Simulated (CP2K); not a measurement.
**PM3 run of CH7NOSSi (SMILES C[Si](N)(O)S)**

What is the vertical electron affinity of CH7NOSSi at PM3? 

The calculation is run with CP2K 2026.2.

1 further run of the same task is left out (set aside as unsound or not needed).

### Step 1. The structure to begin with

CH7NOSSi: 12 atoms, total charge 0, spin state singlet. SMILES: `C[Si](N)(O)S`. The shape comes from a force field and isn't a relaxed structure. This is one conformer, not always the lowest.

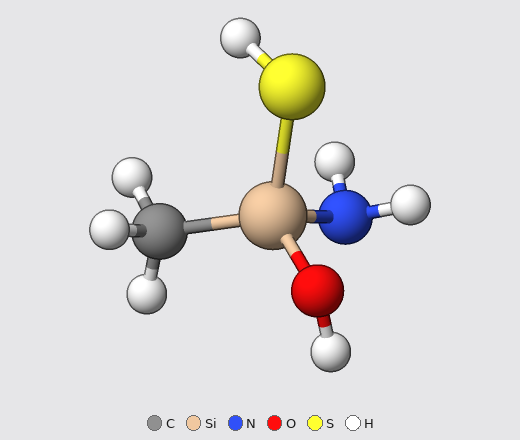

Viewed from a chosen angle; carbon grey, silicon light orange, nitrogen blue, oxygen red, sulfur yellow, hydrogen white.

### Step 2. A single-point energy at PM3

The input, molecule.xyz:

```xyz
12

C     -1.267800     0.712500    -0.306800
Si     0.140200    -0.096000     0.379100
N      0.654900    -1.364500    -0.598200
O     -0.014700    -0.822100     1.825400
S      1.804900     1.204500     0.511700
H     -1.106200     1.199500    -1.306300
H     -1.624000     1.579200     0.329500
H     -2.123500     0.089200    -0.441600
H      1.028000    -0.979600    -1.427900
H      1.517400    -1.751000    -0.109200
H     -0.579100    -1.672900     1.802500
H      1.647000     1.846200    -0.624000
```

The input, job.inp:

```
&GLOBAL
   PROJECT_NAME job
   RUN_TYPE ENERGY
   PRINT_LEVEL MEDIUM
&END GLOBAL

&FORCE_EVAL
   METHOD QUICKSTEP
   &DFT
      &QS
         METHOD PM3
         EPS_DEFAULT 1.0E-10
         &SE
            &COULOMB
               CUTOFF [angstrom] 50
               RC_RANGE [angstrom] 0
            &END COULOMB
            &EXCHANGE
               CUTOFF [angstrom] 50
               RC_RANGE [angstrom] 0
            &END EXCHANGE
         &END SE
      &END QS
      # no periodic images
      &POISSON
         PERIODIC NONE
         POISSON_SOLVER ANALYTIC
      &END POISSON
      # self-consistent field
      &SCF
         SCF_GUESS ATOMIC
         EPS_SCF 1.0E-07
         MAX_SCF 40
         &OT
            MINIMIZER DIIS
            PRECONDITIONER FULL_SINGLE_INVERSE
         &END OT
         &OUTER_SCF
            EPS_SCF 1.0E-07
            MAX_SCF 10
         &END OUTER_SCF
      &END SCF
      # extra output
      &PRINT
         &MOMENTS
            PERIODIC F
            REFERENCE COM
            MAX_MOMENT 1
         &END MOMENTS
         &MO_CUBES
            NLUMO 3
            NHOMO -1
            WRITE_CUBE F
         &END MO_CUBES
         &HIRSHFELD OFF
         &END HIRSHFELD
      &END PRINT
   &END DFT
   # structure
   &SUBSYS
      &CELL
         ABC 13.9 13.6 13.3
         PERIODIC NONE
      &END CELL
      &TOPOLOGY
         COORD_FILE_NAME molecule.xyz
         COORD_FILE_FORMAT XYZ
         &CENTER_COORDINATES
         &END CENTER_COORDINATES
      &END TOPOLOGY
   &END SUBSYS
&END FORCE_EVAL
```

Run with:

```sh
$ OMP_NUM_THREADS=1 cp2k.psmp -i job.inp > job.out 2>&1
```

What it wrote:

```text
CP2K| version string:                                       CP2K version 2026.2
[...]
 GLOBAL| Method name                                                        CP2K
[...]
 GLOBAL| Run type                                                         ENERGY
[...]
                             - Atoms:                                         12
[...]
                             - Spherical basis functions:                     27
[...]
 Number of electrons:                                                         32
[...]
     1 OT DIIS     0.80E-01    0.0     0.27041643       -28.8744988238 -2.89E+01
[...]
    30 OT DIIS     0.80E-01    0.0     0.00000008       -34.6601606001 -9.17E-13
  *** SCF run converged in    30 steps ***
  Core-core repulsion energy [eV]:                           2238.84612452536931
  Core Hamiltonian energy [eV]:                             -1482.38849533153302
  Two-electron integral energy [eV]:                        -3399.21712762733978
  Electronic energy [eV]:                                   -3181.99705914520291
  Total energy [eV]:                                         -943.15093461983383
  Atomic reference energy [eV]:                               939.22956239689768
  Heat of formation [kcal/mol]:                               -90.42899887837203
[...]
 SE_DIPOLE| Moment [Debye]          2.21435263       0.57612783       2.32696010
 SE_DIPOLE| Derivative [a.u.]       0.00000000       0.00000000       0.00000000
 *** WARNING in qs_scf_post_se.F:140 :: Printing of MO cube files not ***
 *** implemented for Semi-Empirical method.                           ***
 ENERGY| Total FORCE_EVAL ( QS ) energy [hartree]            -34.660160600122936
[...]
```

Wall time 1.7 s (1 thread of Intel Xeon Platinum 8488C (Sapphire Rapids), shared host); peak memory 0.19 GiB.

### Step 3. The doublet anion at the same level

molecule.xyz is that of step 2.

The input, molecule.inp:

```
&GLOBAL
   PROJECT_NAME molecule
   RUN_TYPE ENERGY
   PRINT_LEVEL MEDIUM
&END GLOBAL

&FORCE_EVAL
   METHOD QS
   &DFT
      CHARGE -1
      MULTIPLICITY 2
      UKS T
      &QS
         METHOD PM3
         EPS_DEFAULT 1.0E-10
         &SE
            &COULOMB
               CUTOFF [angstrom] 50
               RC_RANGE [angstrom] 0
            &END COULOMB
            &EXCHANGE
               CUTOFF [angstrom] 50
               RC_RANGE [angstrom] 0
            &END EXCHANGE
         &END SE
      &END QS
      &POISSON
         PERIODIC NONE
         POISSON_SOLVER ANALYTIC
      &END POISSON
      &SCF
         SCF_GUESS ATOMIC
         EPS_SCF 1.0E-07
         MAX_SCF 80
         ADDED_MOS 4
         &DIAGONALIZATION
            ALGORITHM STANDARD
         &END DIAGONALIZATION
         &MIXING
            METHOD DIRECT_P_MIXING
            ALPHA 0.4
         &END MIXING
      &END SCF
      &PRINT
         &MOMENTS
            PERIODIC F
            REFERENCE COM
            MAX_MOMENT 1
         &END MOMENTS
         &MO ON
            ENERGIES T
            OCCUPATION_NUMBERS T
            NDIGITS 6
            &EACH
               QS_SCF 0
            &END EACH
            ADD_LAST NUMERIC
         &END MO
         &HIRSHFELD OFF
         &END HIRSHFELD
      &END PRINT
   &END DFT
   &SUBSYS
      &CELL
         ABC 13.9 13.6 13.3
         PERIODIC NONE
      &END CELL
      &TOPOLOGY
         COORD_FILE_NAME molecule.xyz
         COORD_FILE_FORMAT XYZ
         &CENTER_COORDINATES
         &END CENTER_COORDINATES
      &END TOPOLOGY
   &END SUBSYS
&END FORCE_EVAL
```

Run with:

```sh
$ OMP_NUM_THREADS=1 cp2k.psmp molecule.inp > molecule.out
```

What it wrote:

```text
CP2K| version string:                                       CP2K version 2026.2
[...]
 GLOBAL| Method name                                                        CP2K
[...]
 GLOBAL| Run type                                                         ENERGY
[...]
                             - Atoms:                                         12
[...]
                             - Spherical basis functions:                     27
[...]
 Number of electrons:                                                         17
[...]
     1 P_Mix/Diag. 0.40E+00    0.0     0.39889259       -27.9661021421 -2.80E+01
[...]
    26 DIIS/Diag.  0.42E-07    0.0     0.00000010       -34.7064331859 -4.26E-14
  *** SCF run converged in    26 steps ***
  Core-core repulsion energy [eV]:                           2238.84612452536931
  Core Hamiltonian energy [eV]:                             -1502.69381492664570
  Two-electron integral energy [eV]:                        -3361.12477062499192
  Electronic energy [eV]:                                   -3183.25620023914189
  Total energy [eV]:                                         -944.41007571377270
  Atomic reference energy [eV]:                               939.22956239689768
  Heat of formation [kcal/mol]:                              -119.46548460281468
[...]
 SE_DIPOLE| Moment [Debye]          2.97193233       1.51579313       2.09090873
 SE_DIPOLE| Derivative [a.u.]       0.00000000       0.00000000       0.00000000
 ENERGY| Total FORCE_EVAL ( QS ) energy [hartree]            -34.706433185911898
[...]
```

Run time: 1.3 s. Hardware: 1 thread of Intel Xeon Platinum 8488C (Sapphire Rapids), shared host; peak memory 0.19 GiB.

### Step 4. Outcome

At PM3:

```
                                         quantity            value
                   singlet CH7NOSSi: total energy     -34.66016 Eh
                  singlet CH7NOSSi: dipole moment           3.26 D
              singlet CH7NOSSi: heat of formation   -90.4 kcal/mol
                      doublet anion: total energy     -34.70643 Eh
doublet anion: HOMO energy (highest over α and β)         -1.44 eV
 doublet anion: LUMO energy (lowest over α and β)          5.55 eV
                 doublet anion: heat of formation  -119.5 kcal/mol
vertical electron affinity (to the doublet anion)         1.259 eV
```

What this shows: At fixed nuclei the extra electron is bound by 1.26 eV (121 kJ/mol). A minimal valence basis can't be trusted even for the sign of an electron affinity.
